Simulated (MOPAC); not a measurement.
**[HO2]− (SMILES [O-]O) at MNDO**

We compute a structure relaxation of [HO2]−. 

Program for the calculation: MOPAC 23.2.5.

3 further runs of the same task are left out: 3 set aside as unsound or not needed.

### Step 1. The molecule

The species is [HO2]− (3 atoms), meant as a singlet with charge -1. As SMILES, `[O-]O`. All atoms were displaced at random from a relaxed shape. The run starts from this shape.

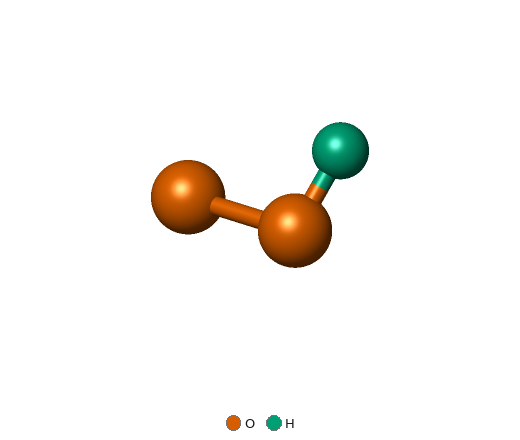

Viewed from a chosen angle; oxygen orange, hydrogen teal.

### Step 2. A geometry optimisation at MNDO

File calc.mop:

```
MNDO CYCLES=300 DISP GRADIENTS BONDS CHARGE=-1 GNORM=0.02 THREADS=1 AUX(PRECISION=6)
HO2

O     -0.347302 1     1.016579 1    -0.070694 1
O     -0.249913 1    -0.428457 1    -0.167321 1
H      0.598699 1    -0.586950 1     0.269719 1
```

Command:

```console
mopac calc.mop
```

calc.out:

```text
MOPAC v23.2.5
MNDO CALCULATION RESULTS
[...]
 *  GNORM      - EXIT WHEN GRADIENT NORM DROPS BELOW 0.020
[...]
           Empirical Formula: H O2  =     3 atoms
      MOLECULAR POINT GROUP   :   Cs
[...]
 CYCLE:     1 TIME:   0.000 TIME LEFT:  2.00D  GRAD.:   253.295 HEAT:  3.905156
[...]
 CYCLE:    11 TIME:   0.000 TIME LEFT:  2.00D  GRAD.:     0.020 HEAT: -17.78446
[...]
     SCF FIELD WAS ACHIEVED
[...]
                              SUM =        -17.78446 KCAL/MOL = FINAL HEAT OF FORMATION
          TOTAL ENERGY            =       -655.83930 EV
          ELECTRONIC ENERGY       =      -1108.23529 EV
          CORE-CORE REPULSION     =        452.39600 EV
          COSMO AREA              =         53.12 SQUARE ANGSTROMS
          COSMO VOLUME            =         34.67 CUBIC ANGSTROMS
          GRADIENT NORM           =          0.01994          =       0.01151 PER ATOM
          IONIZATION POTENTIAL    =          0.714644 EV
          HOMO LUMO ENERGIES (EV) =         -0.715 12.546
          NO. OF FILLED LEVELS    =          7
          MOLECULAR WEIGHT        =         33.0067         POINT GROUP:  Cs
[...]
                             CARTESIAN COORDINATES
   1    O       -0.346864531     0.927179245    -0.079657046
   2    O       -0.247120866    -0.331495853    -0.155854783
   3    H        0.585831557    -0.617076234     0.259745817
           Empirical Formula: H O2  =     3 atoms
      MOLECULAR POINT GROUP   :   Cs
[...]
              NET ATOMIC CHARGES AND DIPOLE CONTRIBUTIONS
  ATOM NO.   TYPE          CHARGE      No. of ELECS.   s-Pop       p-Pop
    1          O          -0.809160        6.8092     1.94898     4.86018
    2          O          -0.223217        6.2232     1.84902     4.37420
    3          H           0.032377        0.9676     0.96762
 DIPOLE           X         Y         Z       TOTAL
 POINT-CHG.     0.407    -2.048     0.007     2.088
 HYBRID         0.644    -0.099     0.334     0.732
 SUM            1.051    -2.146     0.341     2.414
[...]
 * JOB ENDED NORMALLY *
[...]
```

It took 0.04 s on 1 thread of AMD EPYC 9R45 (Zen 5), shared host.

The path in brief:

| step | energy from the first frame kept (eV) | largest force (eV/Å) |
| --- | --- | --- |
| 0 | 0.0000 | 7.9296 |
| 1 | -0.4656 | 11.3831 |
| 2 | -0.7604 | 4.5991 |
| 3 | -0.9177 | 1.8228 |
| 4 | -0.9294 | 1.1604 |
| 5 | -0.9403 | 0.1469 |
| 6 | -0.9405 | 0.0522 |
| 7 | -0.9406 | 0.0063 |
| 8 | -0.9406 | 0.0007 |
| 9 | -0.9406 | 0.0007 |
| 10 | -0.9406 | 0.0007 |

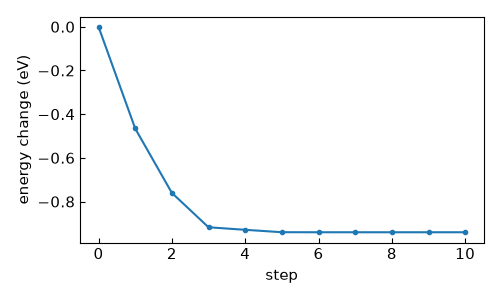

Energy along the run.

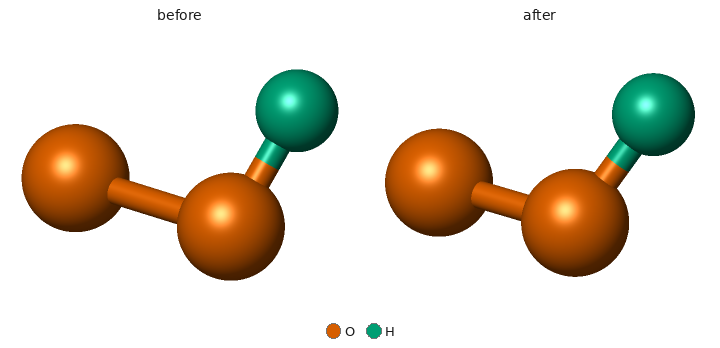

Before and after, at one scale.

After the run. Bond lengths: O1–O2 1.265 Å, O2–H3 0.974 Å. Angles: O1–O2–H3 109.5°.

### Step 3. What came out

At MNDO:

```
               quantity           value
total energy at the end    -24.10165 Eh
            HOMO energy        -0.71 eV
            LUMO energy        12.55 eV
          HOMO–LUMO gap        13.26 eV
      heat of formation  -17.8 kcal/mol
```

In words: At the final geometry: Bond lengths: O1–O2 1.265 Å, O2–H3 0.974 Å. Angles: O1–O2–H3 109.5°. The optimisation took 10 steps and changed the energy by -0.941 eV.
